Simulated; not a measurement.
**C2H5BO (SMILES B1CCO1): the energy, rung by rung**

C2H5BO: 9 atoms, total charge 0, spin state singlet. As SMILES, `B1CCO1`. Geometry: optimised at PBE0/def2-SVP.

```xyz
9

B    -0.4042    0.3003   -1.0836
C     0.5083    0.6183    0.1737
C    -0.1018   -0.7211    0.6137
O    -0.8835   -0.8772   -0.5950
H    -0.7032    0.7747   -2.1526
H     0.2358    1.4893    0.7874
H     1.5972    0.6170    0.0198
H    -0.7625   -0.6864    1.4946
H     0.6023   -1.5611    0.7249
```

Quantity: the dissociation energy of the H7–C2 bond into doublet H and doublet C2H4BO (shapes relaxed at PBE0/def2-SVP, no zero-point term), in eV. The values are calculated.

| level | kind | program | value (eV) | CPU time (all runs) |
| --- | --- | --- | --- | --- |
| HF/def2-SVP | Hartree–Fock | unnamed code | 3.49 | 0.95 s |
| SVWN5/def2-SVP | LDA | unnamed code | 4.88 | 1.9 s |
| PBE/def2-SVP | GGA | unnamed code | 4.36 | 3.6 s |
| r2SCAN/def2-SVP | meta-GGA | unnamed code | 4.32 | 7.3 s |
| PBE0-D4/def2-SVP | global hybrid | unnamed code | 4.40 | 3.9 s |
| wB97M-V/def2-SVP | range-separated hybrid | unnamed code | 4.58 | 18 s |
| B2PLYP/def2-SVP | double hybrid | unnamed code | 4.43 | 5.5 s |
| RPA@PBE/def2-SVP | RPA | unnamed code | 4.43 | 5.2 s |

The values span 3.49 to 4.88 eV. Hartree–Fock misses the correlation of the electron pair that is broken and comes out low. Measured bond enthalpies also hold zero-point and thermal terms, a few tenths of an eV less. CPU times are rough (shared hosts): they show what a rung costs within a factor of a few.

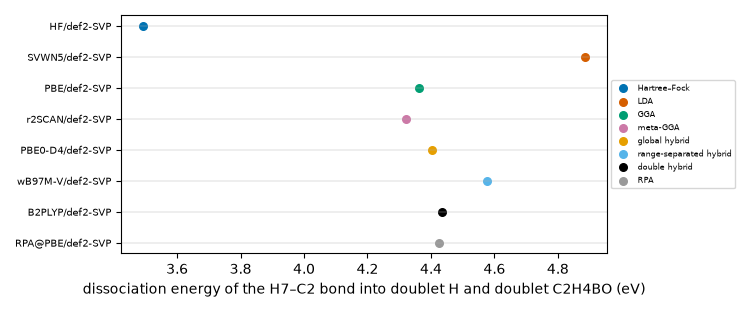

The values of the table, level by level.
